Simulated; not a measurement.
## Electronic structure of CH3FO2Si in real space

Input

```
crystal:
  periodic: [false, false, false]
  atoms:
    - { symbol: O, position_ang: [-0.0291, 0.3208, 1.9816] }
    - { symbol: C, position_ang: [-0.6089, 0.9287, 1.0252] }
    - { symbol: O, position_ang: [-0.5086, 0.6483, -0.2976] }
    - { symbol: Si, position_ang: [0.4909, -0.6218, -0.831] }
    - { symbol: F, position_ang: [-0.4534, -1.9754, -0.6969] }
    - { symbol: H, position_ang: [-1.2795, 1.8121, 1.1358] }
    - { symbol: H, position_ang: [1.7308, -0.759, -0.0986] }
    - { symbol: H, position_ang: [0.7498, -0.4108, -2.2743] }
basis:
  gaussian: { orbitals: def2-SVP }
hamiltonian:
  xc: pbe0
  dispersion: d4
relax:
  f_tol: 0.02
  max_steps: 50
output:
  orbitals: {}
```

Run with:

```sh
dft run input.yaml --threads 2 --pin off --max-ram 3072MiB --backend cpu --events-out ev --progress --plain --runs-dir out
```

The fields are those of the relaxed geometry.

These are results of an electronic-structure code, RKS PBE0-D4/def2-SVP, not measurements.

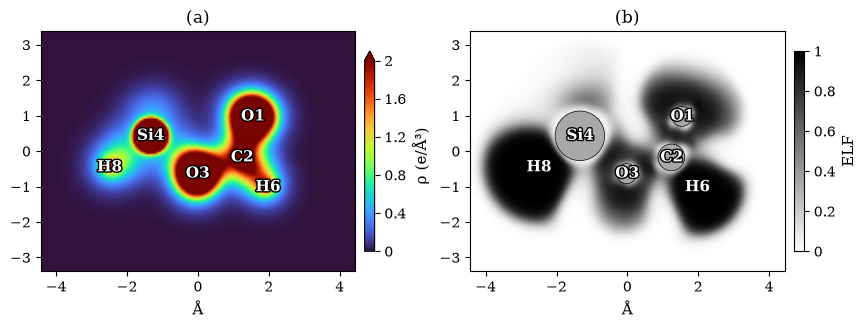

Figure 1. (a) total electron density; (b) electron localisation function on the plane of atoms C2, O3 and Si4. Grey discs cover the atomic cores in the ELF map.

**Read the bonding off the picture.**

The plane passes through O, C, Si and H nuclei. C–O (1.20 Å): the density is about 3.5 e/Å³ at the midpoint; the ELF peaks at about 0.85 between the atoms: a short, multiple covalent bond. Si–O (1.70 Å): ρ at the midpoint is about 1 e/Å³; the ELF peaks at about 0.90 between the atoms; a polar covalent bond. C–H (1.11 Å): ρ at the midpoint is about 2 e/Å³; the ELF climbs to about 1 towards the hydrogen, as it does in any bond to H (an ordinary covalent bond to hydrogen). C–O (1.34 Å): ρ is about 2.4 e/Å³ halfway; the ELF peaks at about 0.90 between the atoms, as expected for a shared but strongly polarised pair. Si–H (1.48 Å): the density is about 0.81 e/Å³ at the midpoint; the ELF climbs to about 1 towards the hydrogen. The ELF also peaks beside O3 and O1, away from the bonds: lone-pair regions.

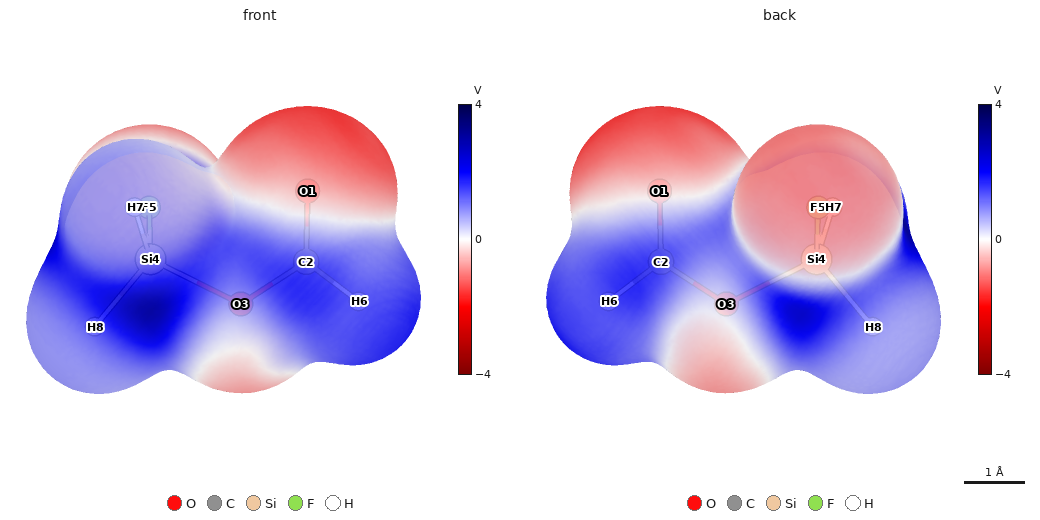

Figure 2. The molecular electrostatic potential painted on the density surface at 0.004 e/bohr³, seen from the front and from behind; red is negative and blue positive.

**Describe the electrostatic potential map.**

The most negative region (about −1.5 V) lies over O1, the most positive (about +3.0 V) over Si4. O1 is a likely acceptor of a hydrogen bond.

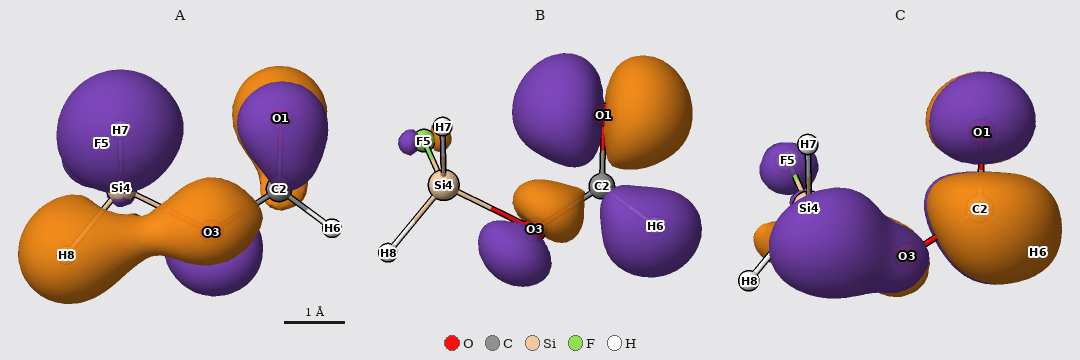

Figure 3. Three frontier orbitals at ±0.1 Å⁻³ᐟ² (orange and purple are the two phases), in no order.

**Order the three orbitals by energy and name them.**

A is the HOMO−1 (−9.77 eV). It lies mainly on O3 (about 30 %), O1 (about 20 %), Si4 (about 20 %), H7 (about 15 %) and H8 (about 10 %). B is the HOMO (−8.62 eV). Its weight (Hirshfeld) is mainly on O1 (about 65 %), C2 (about 10 %), O3 (about 10 %) and H6 (about 5 %); largely a lone pair of O1. C is the LUMO (−0.45 eV). Its weight (Hirshfeld) is mainly on C2 (about 40 %), O1 (about 25 %), Si4 (about 15 %) and O3 (about 10 %); π-antibonding (π*) across C2–O1.

**What is the HOMO–LUMO gap?**

8.17 eV between the orbital energies.

The PBE0-D4/def2-SVP relaxation behind this (8 atoms in its input) took 23 s on 2 threads of Arm Neoverse V1, with a peak memory of 0.17 GiB. The host was shared with other jobs. The program was a development build.
